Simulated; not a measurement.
# Glassy nearly rigid 77ZrO2-23SiO2 (mol %) at 1800 K (90 atoms): from LDA to hybrid functionals, part 2 of 4

Aim: see how levels and forces of glassy nearly rigid 77ZrO2-23SiO2 (mol %) at 1800 K (90 atoms) change from semilocal to hybrid functionals, and at what cost.

Kohn-Sham DFT, PBE, PAW (set soft_2), plane waves.

The cell: 23 Zr, 7 Si and 60 O. The starting topology of bonds comes from the classical model. The Brillouin zone is sampled at Γ only, in a cell whose shortest periodic width is 11 Å.

So far. Step 2 (Plane-wave single point): The r.m.s. force component of 1.9 eV/Å and the pressure of -1.8 GPa set the scale for the differences below.

### 3. Functional HSE06

HSE06 mixes in a quarter of exact exchange at short range, which counters self-interaction, at a higher cost.

This step: Kohn-Sham DFT, HSE06, PAW (set soft_2), plane waves.

input.yaml reads:

```yaml
crystal:
  lattice:
    - [10.716, 0.0, 0.0]
    - [0.0, 10.716, 0.0]
    - [0.0, 0.0, 10.716]
  atoms:
    [... the 90 atom lines of step 2 ...]
kpoints:
  mp_grid: { grid: [1, 1, 1] }
hamiltonian:
  xc: hse06
scf:
  occupations: { method: fermi_dirac, width: 0.155 }
output:
  forces: true
  stress: true
  populations: true
  dos:
    method: { smearing: { sigma: 0.08 } }
    de: 0.1
    projected: { site_lists: { O: [O], Si: [Si], Zr: [Zr] } }
  eigenvalues: true
```

Run with:

```sh
$ dft run input.yaml --threads 4 --pin off --max-ram 8192MiB --backend cpu --events-out ev --progress --plain --runs-dir out
```

The program printed:

```text
Warning: output.stress: scf.convergence.dr2_threshold = 1e-7 eV (the SCF's general default) is looser than the 1.6e-9 eV advised for a printed stress (1e-10 eV for each atom of the cell: 90, of which 16 are counted). What an SCF threshold leaves in a stress goes as its square root, and in the free energy as the threshold itself, and one threshold admits the most on a small cell: [...]
Warning: output.stress: scf.exx.energy_threshold = 1e-6 eV is looser than the 1.6e-7 eV advised for a stress under a hybrid functional (1e-8 eV for each atom of the cell: 90, of which 16 are counted). Every SCF of the exchange loop can meet its threshold on dr2 while the loop round them stops early: [...]
[...]
exact exchange: scf.exx.singularity resolves to wigner_seitz, which cuts the screened interaction at the faces of the exchange supercell's Wigner-Seitz cell, so that each pair interacts once, at the shortest of its separations (the periodic images that this leaves out come, [...]
[...]
Crystal: 90 atoms, lattice volume = 1230.547 Å³
Basis set: ecut = 420 eV, 23871 PW (Γ), exchange–correlation on 144×144×144 points (8 copies of the dense FFT grid, shifted against one another)
Bands: 430, of which v1, the nominal top of the filled ones, is band 332 counted from 1 (331 counted from 0)
Symmetry: 1 space group operations
[...]
k-points: 1
[...]
SCF iter   1: F=—  HF=-134839.366556 eV  |F-HF|=—  |Δ(HF+E_count)|=         —  Δρ=4.47e-3  dr2=2.64e-1  ethr=1.77e-3  ⟨swp⟩=6.0  Hψ=1946  notcnv=0
[...]
SCF iter   4: F=—  HF=-134839.353265 eV  |F-HF|=—  |Δ(HF+E_count)|=   3.05e-3  Δρ=1.01e-3  dr2=1.28e-2  ethr=3.56e-6  ⟨swp⟩=4.0  Hψ=925  notcnv=0
SCF iter   5: F=-134839.352096 eV  HF=-134839.352079 eV  |F-HF|=1.62e-5  |Δ(HF+E_count)|=   1.19e-3  Δρ=2.50e-4  dr2=5.17e-4  ethr=1.92e-6  ⟨swp⟩=4.0  Hψ=846  notcnv=0
SCF 1 stopped early in 5 iterations: F = -134839.352096 eV  dr2 = 5.17e-4
[...]
Exchange kernel: α = 0.2500, screened, ω = 0.2079 Å⁻¹, Wigner–Seitz truncation, v(0) = 937.3493 eV·Å³, q-mesh 1×1×1, nearest image of the exchange supercell L = 10.72 Å, pair-density grid 54×54×54, without the augmentation charges, whose exchange is taken in its separable form (sized by the pseudopotential files, [...]
Frozen-core exchange: fock
SCF iter   1: F=—  HF=-134887.923952 eV  |F-HF|=—  |Δ(HF+E_count)|=         —  Δρ=1.37e-2  dr2=4.16e0  ethr=7.79e-7  ⟨swp⟩=9.0  Hψ=2199  notcnv=0
[...]
SCF iter   7: F=—  HF=-134887.016622 eV  |F-HF|=—  |Δ(HF+E_count)|=   4.84e-4  Δρ=1.29e-4  dr2=2.03e-4  ethr=3.27e-7  ⟨swp⟩=3.0  Hψ=799  notcnv=0
SCF iter   8: F=-134887.016597 eV  HF=-134887.016611 eV  |F-HF|=1.42e-5  |Δ(HF+E_count)|=   1.10e-5  Δρ=3.67e-5  dr2=7.23e-5  ethr=2.20e-8  ⟨swp⟩=4.0  Hψ=1055  notcnv=0
SCF 2 stopped early in 8 iterations: F = -134887.016597 eV  dr2 = 7.23e-5
  Residual-converged pass: ⟨swp⟩=4.0  Hψ=1233  notcnv=0  max |occ|·‖R‖ = 5.6e-6 eV (tolerance 6.7e-6 eV)  dr2=7.19e-5  dr2_onsite=7.82e-7  max |Δocc| = 4.2e-12
[...]
hybrid outer 1: dexx = +4.043e-1 eV, tail = 3.92e-4 eV
[...]
Frozen-core exchange: fock
SCF iter   1: F=—  HF=-134887.013172 eV  |F-HF|=—  |Δ(HF+E_count)|=         —  Δρ=1.18e-4  dr2=1.89e-4  ethr=2.95e-7  ⟨swp⟩=12.0  Hψ=1251  notcnv=0
[...]
SCF iter   6: F=—  HF=-134887.013137 eV  |F-HF|=—  |Δ(HF+E_count)|=   1.07e-7  Δρ=1.97e-6  dr2=7.21e-8  ethr=3.93e-11  ⟨swp⟩=5.0  Hψ=1014  notcnv=0
SCF iter   7: F=-134887.013137 eV  HF=-134887.013137 eV  |F-HF|=8.15e-10  |Δ(HF+E_count)|=   1.35e-8  Δρ=5.20e-7  dr2=2.83e-9  ethr=8.52e-12  ⟨swp⟩=4.0  Hψ=852  notcnv=0
SCF 3 converged in 7 iterations: F = -134887.013137 eV  dr2 = 2.83e-9
[...]
hybrid outer 2: dexx = +8.725e-6 eV, tail = 5.41e-8 eV, Δε = 4.61e-3 eV (about 5.97e-5 eV left of the loop's levels), ΔF = 2.63e-2 eV/Å (tail 1.60e-3)
hybrid SCF converged: 2 outer / 15 inner (+5 warm-up), last move |dexx| = 8.73e-6 eV, tail = 5.41e-8 eV
Stability not checked: this state was not tested for a lower state beside it, because the functional holds exact exchange (a hybrid, or Hartree-Fock), whose exchange loop this test does not read (fock_operator; see scf.lower_state_search)
Free energy (F): -134887.013137 eV
Frozen-core exchange: fock
[...]
Internal energy: -134887.013091 eV  (E = F + TS)
E sigma→0 (E₀):  -134887.013114 eV
Entropy (-TS):   -0.000046 eV (-0.001 meV/atom)
Fermi energy:    8.527441 eV
[...]
Σ components = -134887.013137   (vs F -134887.013137, Δ=0.00e0)
--- Forces (eV/Å), atoms counted from 1 ---
  atom   1  Zr    -0.52716020     2.23300894    -2.48974139
  atom   2  Zr    -0.10847416     1.48459375     2.19752012
  atom   3  Zr     0.38556550    -2.06981070     0.76471483
  atom   4  Zr     3.01170027     0.57691331    -0.84383472
[...]
atom  90  O     -1.64714407    -0.16094821     1.38465007
  max |Σ_I F_I| component: 3.07e-4 eV/Å
--- Stress (GPa, compression-positive) ---
       -7.111348       2.244307       3.540279
        2.244307      -6.733369      -0.750322
        3.540279      -0.750322      -7.245706
  P = ⅓ Tr σ = -7.0301 GPa (-70.301 kbar)
--- Band table (eV) ---
[...]
--- Löwdin populations: 90 sites ---
  site symbol       q [e]
     0     Zr     10.4202
     1     Zr     10.2455
     2     Zr     10.2812
[...]
89      O      6.7082
  spilling = 0.006646 (of n_electrons = 664.000000)
```

It took 7 min on 4 threads of Arm Neoverse V2, shared host; peak memory 4.5 GiB; 27 min of CPU time.

The program notes that the exchange threshold is loose for the stress and the SCF threshold is loose for the stress.

Forces differ from the reference by 176 meV/Å r.m.s., 9.3 % of their size; the pressure by -5.2 GPa and the gap by +1.5 eV. It took 7 min and 20 cycles; the reference's time can't be set against it, since the two runs asked for unlike analyses.

The run gave:

```yaml
free_energy: -134887.0131 eV
free_energy_per_atom: -1498.7446 eV/atom
scf_cycles: 20
pressure: -7.03 GPa
r_m_s_force_component: 1.932 eV/Å
longest_force: 10.27 eV/Å
fermi_energy: 8.527 eV
spacing_of_highest_filled_and_lowest_empty_level: 4.138 eV
spilling_of_the_projection: 0.006646
```

Length of the force by element and coordination:

```tsv
element	coordination	atoms	mean length of the force (eV/Å)	spread	least	most
O	all	60	2.23	1.59	0.563	7.17
O	2	15	2.88	1.63	0.633	6.43
O	3	41	2.02	1.59	0.563	7.17
O	4	4	2.07	0.264	1.63	2.35
Si	all	7	6.60	2.17	3.28	10.3
Zr	all	23	2.95	0.908	1.21	4.76
Zr	5	2	4.12	0.538	3.58	4.65
Zr	6	17	2.97	0.797	1.21	4.76
Zr	7	3	2.53	0.819	1.44	3.42
Zr	8	1	1.42	0	1.42	1.42
```

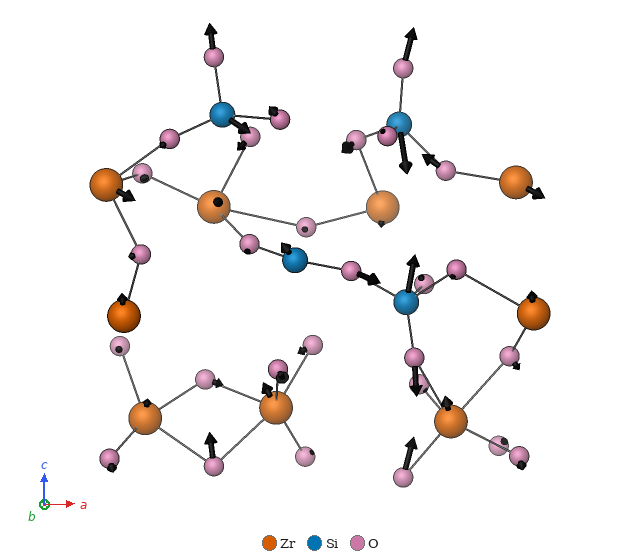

Forces as arrows; the longest in the cell is 10.3 eV/Å. Drawn is a slice 4 Å thick, seen along the normal of the ac plane.

Löwdin charges by element and coordination (they lack the spilled electrons, 0.049 e an atom on average):

```tsv
element	coordination	atoms	mean charge (e)	spread	least	most
O	all	60	-0.763	0.0456	-0.846	-0.679
O	2	15	-0.770	0.0491	-0.835	-0.692
O	3	41	-0.760	0.0438	-0.846	-0.679
O	4	4	-0.763	0.0479	-0.821	-0.712
Si	all	7	1.73	0.0311	1.66	1.77
Zr	all	23	1.65	0.0594	1.53	1.75
Zr	5	2	1.68	0.0317	1.64	1.71
Zr	6	17	1.65	0.0674	1.53	1.75
Zr	7	3	1.66	0.0043	1.66	1.67
Zr	8	1	1.68	0	1.68	1.68
```

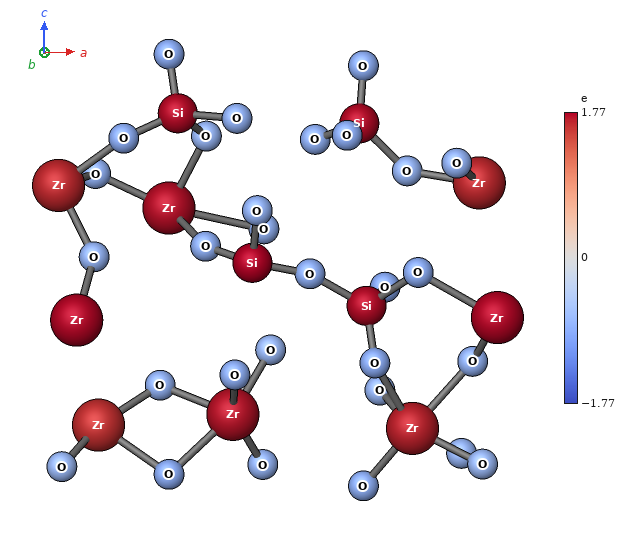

Atoms coloured by Löwdin charge. Drawn is a slice 4 Å thick, seen along the normal of the ac plane.

Density of states as counts of states in windows of 1 eV (from the Fermi level), total and the larger projections:

```tsv
from (eV)	to (eV)	total	O p	Zr d
-10	-9	4.5	3.1	0.3
-9	-8	20.7	15.2	2.4
-8	-7	38.2	28.3	5.9
-7	-6	58.9	45.2	10.0
-6	-5	68.1	56.1	8.5
-5	-4	69.3	60.3	5.8
-4	-3	60.8	55.2	3.5
-3	-2	31.8	29.6	1.4
-2	-1	0.2	0.2	0.0
-1	1	0.0	0.0	0.0
1	2	0.5	0.0	0.4
2	3	41.2	4.0	34.0
3	4	52.3	6.0	41.7
4	5	48.0	7.0	34.4
```

The curve was stored every 0.10 eV, coarse against its broadening of 0.08 eV, so these counts are rough.

Between -26 and -10 eV lie 128 more states.

The stored curve holds about 480 of the 664 electrons; the rest, give or take the few that broadening carries across the Fermi level, lie in deeper levels below its range.

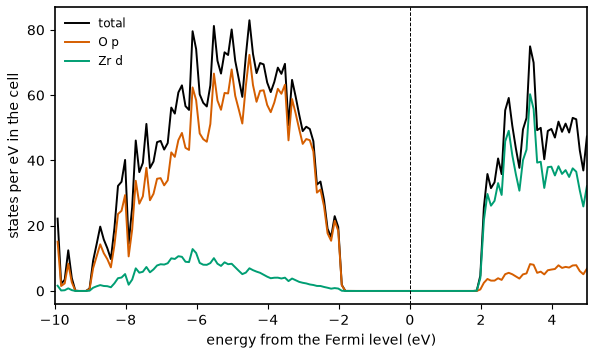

Total and projected density of states, with the broadening of the input.

The levels nearest the highest filled one (over half full), pooled over k-points and spins:

```tsv
level less the highest filled one (eV)	occupation
-0.418	2
-0.360	2
-0.268	2
-0.143	2
-0.0127	2
0	2
4.14	0
4.18	0
4.25	0
4.28	0
4.38	0
4.42	0
```

### 4. Functional r2SCAN (500 eV)

The meta-GGA r2SCAN uses the kinetic energy density as well as the density and its gradient. Besides, the cutoff goes from 420 to 500 eV.

This step: Kohn-Sham DFT, r2SCAN, PAW (set soft_2), plane waves.

Edit input.yaml of step 3 so:

```diff
@@ -10,3 +10,3 @@
 hamiltonian:
-  xc: hse06
+  xc: r2scan
 scf:
```

The program printed:

```text
[...]
Crystal: 90 atoms, lattice volume = 1230.547 Å³
Basis set: ecut = 500 eV, 31343 PW (Γ), exchange–correlation on 320×320×320 points (64 copies of the dense FFT grid, shifted against one another)
Bands: 430, of which v1, the nominal top of the filled ones, is band 332 counted from 1 (331 counted from 0)
Symmetry: 1 space group operations
[...]
k-points: 1
[...]
SCF iter   1: F=—  HF=-135202.890782 eV  |F-HF|=—  |Δ(HF+E_count)|=         —  Δρ=1.45e-2  dr2=3.58e0  dr2_τ=5.92e0  ethr=1.77e-3  ⟨swp⟩=6.0  Hψ=1637  notcnv=0
[...]
SCF iter  10: F=—  HF=-135204.071005 eV  |F-HF|=—  |Δ(HF+E_count)|=   4.05e-7  Δρ=3.98e-6  dr2=2.35e-7  dr2_τ=1.90e-8  ethr=2.67e-10  ⟨swp⟩=2.0  Hψ=636  notcnv=0  defer=18
SCF iter  11: F=-135204.071005 eV  HF=-135204.071005 eV  |F-HF|=2.93e-8  |Δ(HF+E_count)|=   1.93e-7  Δρ=2.82e-6  dr2=9.91e-8  dr2_τ=1.05e-8  ethr=1.51e-11  ⟨swp⟩=11.0  Hψ=1491  notcnv=0
SCF 1 converged in 11 iterations: F = -135204.071005 eV  dr2 = 9.91e-8
[...]
SCF converged after 11 iterations
Free energy (F): -135204.071005 eV
[...]
Internal energy: -135204.069905 eV  (E = F + TS)
E sigma→0 (E₀):  -135204.070455 eV
Entropy (-TS):   -0.001100 eV (-0.012 meV/atom)
Fermi energy:    8.695738 eV
[...]
Σ components = -135204.071005   (vs F -135204.071005, Δ=0.00e0)
--- Forces (eV/Å), atoms counted from 1 ---
  atom   1  Zr    -0.48951758     2.21870679    -2.34594238
  atom   2  Zr    -0.04866182     1.37211959     2.14855232
  atom   3  Zr     0.30575642    -2.05014715     0.75895048
  atom   4  Zr     3.02311195     0.74793320    -0.83716783
[...]
atom  90  O     -1.64439776     0.02458376     1.28106010
  max |Σ_I F_I| component: 8.30e-5 eV/Å
--- Stress (GPa, compression-positive) ---
       -5.590923       2.209089       3.575396
        2.209090      -5.269385      -0.662680
        3.575398      -0.662681      -5.681208
  P = ⅓ Tr σ = -5.5138 GPa (-55.138 kbar)
--- Band table (eV) ---
[...]
--- Löwdin populations: 90 sites ---
  site symbol       q [e]
     0     Zr     10.4833
     1     Zr     10.3185
     2     Zr     10.3526
[...]
89      O      6.6774
  spilling = 0.006237 (of n_electrons = 664.000000)
```

Elapsed: 56 s, on 4 threads; peak memory 3.5 GiB.

Forces differ from the reference by 126 meV/Å r.m.s., 6.7 % of their size; the pressure by -3.7 GPa and the gap by +0.41 eV. It took 56 s and 11 cycles; the reference's time can't be set against it, since the two runs asked for unlike analyses.

### 5. Functional LDA

LDA has no gradient correction and tends to overbind.

This step: Kohn-Sham DFT, LDA, PAW (set soft_2), plane waves.

Edit input.yaml of step 4 so:

```diff
@@ -10,3 +10,3 @@
 hamiltonian:
-  xc: r2scan
+  xc: lda
 scf:
```

The program printed:

```text
[...]
Crystal: 90 atoms, lattice volume = 1230.547 Å³
Basis set: ecut = 420 eV, 23871 PW (Γ)
Bands: 430, of which v1, the nominal top of the filled ones, is band 332 counted from 1 (331 counted from 0)
Symmetry: 1 space group operations
[...]
k-points: 1
[...]
SCF iter   1: F=—  HF=-131474.529635 eV  |F-HF|=—  |Δ(HF+E_count)|=         —  Δρ=1.65e-2  dr2=3.23e0  ethr=1.77e-3  ⟨swp⟩=6.0  Hψ=1751  notcnv=0
[...]
SCF iter  11: F=—  HF=-131473.787111 eV  |F-HF|=—  |Δ(HF+E_count)|=   7.58e-8  Δρ=3.70e-6  dr2=1.91e-7  ethr=9.21e-11  ⟨swp⟩=2.0  Hψ=659  notcnv=0  defer=4
SCF iter  12: F=-131473.787111 eV  HF=-131473.787111 eV  |F-HF|=1.42e-8  |Δ(HF+E_count)|=   1.79e-8  Δρ=1.61e-6  dr2=3.99e-8  ethr=1.51e-11  ⟨swp⟩=11.0  Hψ=1331  notcnv=0
SCF 1 converged in 12 iterations: F = -131473.787111 eV  dr2 = 3.99e-8
[...]
SCF converged after 12 iterations
Free energy (F): -131473.787111 eV
[...]
Internal energy: -131473.782676 eV  (E = F + TS)
E sigma→0 (E₀):  -131473.784894 eV
Entropy (-TS):   -0.004435 eV (-0.049 meV/atom)
Fermi energy:    8.379190 eV
[...]
Σ components = -131473.787111   (vs F -131473.787111, Δ=0.00e0)
--- Forces (eV/Å), atoms counted from 1 ---
  atom   1  Zr    -0.36441839     2.12724184    -2.29991551
  atom   2  Zr    -0.04230021     1.26119734     1.96971578
  atom   3  Zr     0.40343870    -1.91396106     0.82470606
  atom   4  Zr     2.77142802     0.64442865    -0.78090593
[...]
atom  90  O     -1.58693718    -0.14213224     1.36146505
  max |Σ_I F_I| component: 1.77e-4 eV/Å
--- Stress (GPa, compression-positive) ---
      -10.749203       2.028518       3.350069
        2.028518     -10.288476      -0.601965
        3.350069      -0.601965     -10.670891
  P = ⅓ Tr σ = -10.5695 GPa (-105.695 kbar)
--- Band table (eV) ---
[...]
--- Löwdin populations: 90 sites ---
  site symbol       q [e]
     0     Zr     10.6260
     1     Zr     10.4669
     2     Zr     10.4990
[...]
89      O      6.6101
  spilling = 0.006270 (of n_electrons = 664.000000)
```

Elapsed: 25 s, on 4 threads; peak memory 1.6 GiB.

Forces differ from the reference by 134 meV/Å r.m.s., 7.1 % of their size; the pressure by -8.8 GPa and the gap by -0.062 eV.

### 6. Functional PBE0

PBE0 mixes in a quarter of exact exchange at all ranges.

This step: Kohn-Sham DFT, PBE0, PAW (set soft_2), plane waves.

Edit input.yaml of step 5 so:

```diff
@@ -10,3 +10,3 @@
 hamiltonian:
-  xc: lda
+  xc: pbe0
 scf:
```

The program printed:

```text
[...]
Crystal: 90 atoms, lattice volume = 1230.547 Å³
Basis set: ecut = 420 eV, 23871 PW (Γ), exchange–correlation on 144×144×144 points (8 copies of the dense FFT grid, shifted against one another)
Bands: 430, of which v1, the nominal top of the filled ones, is band 332 counted from 1 (331 counted from 0)
Symmetry: 1 space group operations
[...]
k-points: 1
[...]
SCF iter   1: F=—  HF=-134839.361604 eV  |F-HF|=—  |Δ(HF+E_count)|=         —  Δρ=4.47e-3  dr2=2.63e-1  ethr=1.77e-3  ⟨swp⟩=6.0  Hψ=1946  notcnv=0
[...]
SCF iter   4: F=—  HF=-134839.348493 eV  |F-HF|=—  |Δ(HF+E_count)|=   3.06e-3  Δρ=1.01e-3  dr2=1.28e-2  ethr=3.56e-6  ⟨swp⟩=4.0  Hψ=925  notcnv=0
SCF iter   5: F=-134839.347321 eV  HF=-134839.347305 eV  |F-HF|=1.54e-5  |Δ(HF+E_count)|=   1.19e-3  Δρ=2.50e-4  dr2=5.17e-4  ethr=1.92e-6  ⟨swp⟩=4.0  Hψ=846  notcnv=0
SCF 1 stopped early in 5 iterations: F = -134839.347321 eV  dr2 = 5.17e-4
[...]
Frozen-core exchange: fock
SCF iter   1: F=—  HF=-134887.924385 eV  |F-HF|=—  |Δ(HF+E_count)|=         —  Δρ=1.33e-2  dr2=3.94e0  ethr=7.78e-7  ⟨swp⟩=8.0  Hψ=2207  notcnv=0
[...]
SCF iter   6: F=—  HF=-134887.176629 eV  |F-HF|=—  |Δ(HF+E_count)|=   8.91e-3  Δρ=5.00e-4  dr2=2.75e-3  ethr=5.56e-7  ⟨swp⟩=4.0  Hψ=1076  notcnv=0
SCF iter   7: F=-134887.175904 eV  HF=-134887.175968 eV  |F-HF|=6.41e-5  |Δ(HF+E_count)|=   6.61e-4  Δρ=1.11e-4  dr2=1.95e-4  ethr=3.96e-7  ⟨swp⟩=3.0  Hψ=794  notcnv=0
SCF 2 stopped early in 7 iterations: F = -134887.175904 eV  dr2 = 1.95e-4
[...]
hybrid outer 1: dexx = +5.675e-1 eV, tail = 7.01e-4 eV
Frozen-core exchange: fock
SCF iter   1: F=—  HF=-134887.173271 eV  |F-HF|=—  |Δ(HF+E_count)|=         —  Δρ=1.40e-4  dr2=2.60e-4  ethr=5.28e-7  ⟨swp⟩=12.0  Hψ=1235  notcnv=0
[...]
SCF iter   6: F=—  HF=-134887.173222 eV  |F-HF|=—  |Δ(HF+E_count)|=   2.67e-7  Δρ=2.43e-6  dr2=1.09e-7  ethr=4.86e-11  ⟨swp⟩=5.0  Hψ=1050  notcnv=0
SCF iter   7: F=-134887.173222 eV  HF=-134887.173222 eV  |F-HF|=2.94e-9  |Δ(HF+E_count)|=   1.95e-8  Δρ=6.08e-7  dr2=8.52e-9  ethr=1.21e-11  ⟨swp⟩=4.0  Hψ=851  notcnv=0
SCF 3 converged in 7 iterations: F = -134887.173222 eV  dr2 = 8.52e-9
[...]
Frozen-core exchange: fock
SCF iter   1: F=—  HF=-134887.173223 eV  |F-HF|=—  |Δ(HF+E_count)|=         —  Δρ=1.71e-6  dr2=1.54e-8  ethr=6.62e-11  ⟨swp⟩=20.0  Hψ=1425  notcnv=2
[...]
SCF iter   2: F=-134887.173223 eV  HF=-134887.173223 eV  |F-HF|=9.31e-10  |Δ(HF+E_count)|=   3.73e-9  Δρ=5.46e-7  dr2=2.20e-9  ethr=8.00e-12 (applied; sched 2.10e-12)  ⟨swp⟩=3.0  Hψ=779  notcnv=0
SCF 4 converged in 2 iterations: F = -134887.173223 eV  dr2 = 2.20e-9
[...]
Free energy (F): -134887.173223 eV
Frozen-core exchange: fock
[...]
Internal energy: -134887.173218 eV  (E = F + TS)
E sigma→0 (E₀):  -134887.173221 eV
Entropy (-TS):   -0.000004 eV (-0.000 meV/atom)
Fermi energy:    8.516076 eV
[...]
Σ components = -134887.173223   (vs F -134887.173223, Δ=2.91e-11)
--- Forces (eV/Å), atoms counted from 1 ---
  atom   1  Zr    -0.53210040     2.23782458    -2.49437128
  atom   2  Zr    -0.10997094     1.48345556     2.20446708
  atom   3  Zr     0.38647840    -2.07703637     0.75884934
  atom   4  Zr     3.02779628     0.58460976    -0.84740283
[...]
atom  90  O     -1.65352620    -0.15628092     1.38189806
  max |Σ_I F_I| component: 2.17e-4 eV/Å
--- Stress (GPa, compression-positive) ---
       -7.126013       2.248352       3.551091
        2.248353      -6.766304      -0.752745
        3.551090      -0.752746      -7.281699
  P = ⅓ Tr σ = -7.0580 GPa (-70.580 kbar)
--- Band table (eV) ---
[...]
--- Löwdin populations: 90 sites ---
  site symbol       q [e]
     0     Zr     10.4159
     1     Zr     10.2412
     2     Zr     10.2767
[...]
89      O      6.7104
  spilling = 0.006661 (of n_electrons = 664.000000)
```

It took 8 min on 4 threads; peak memory 4.6 GiB.

Forces differ from the reference by 177 meV/Å r.m.s., 9.4 % of their size; the pressure by -5.2 GPa and the gap by +2.2 eV. It took 8 min and 21 cycles; the reference's time can't be set against it, since the two runs asked for unlike analyses.

(Continued in part 3 of 4.)

[Logs are printed without paths, hosts, clocks, repeated set-up lines and the standing remarks that a program may print on its own settings, such as how far it seeks lower states.]

[Hosts, paths, dates, database ids (printed as entryN), source tags and the programs' standing remarks are cut or masked in the printed files.]
